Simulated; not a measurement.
# Layer-resolved density of states of two layers of Sc₂CCl₂ MXene

The density of states of two layers of Sc₂CCl₂ MXene, projected onto the atoms of each layer (PBE-D3(BJ), 24 × 24 k-points in the plane). Symbols along the top name the layers, the dashed line is the valence edge. The brightest or darkest 1 % of values share one colour.

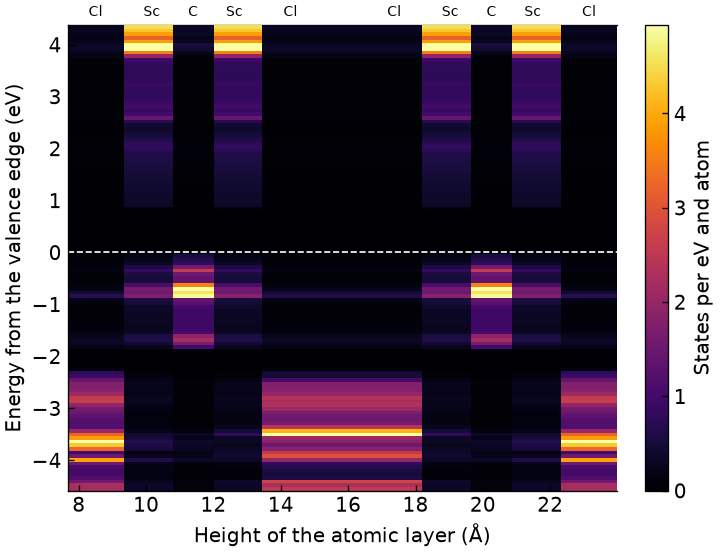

On this mesh of k-points the gap is 0.83 eV, and no layer has states in it. In the top 1 eV of the valence band the C layers at 11.4 and 20.3 Å have the most states per atom (2.10 per eV), in the lowest 1 eV of the conduction band the Sc layers at 10.2, 12.6, 19.0 and 21.5 Å (0.43). The sheet is a model: the run doesn't tell whether it can be made.

Values given without a source come from calculations.

Run time: 37 s on 4 threads of Arm Neoverse V2, shared host (SCF and DOS, PBE-D3(BJ), Sc2CCl2, 10 atoms, k-mesh 24×24×1, cutoff 420 eV).
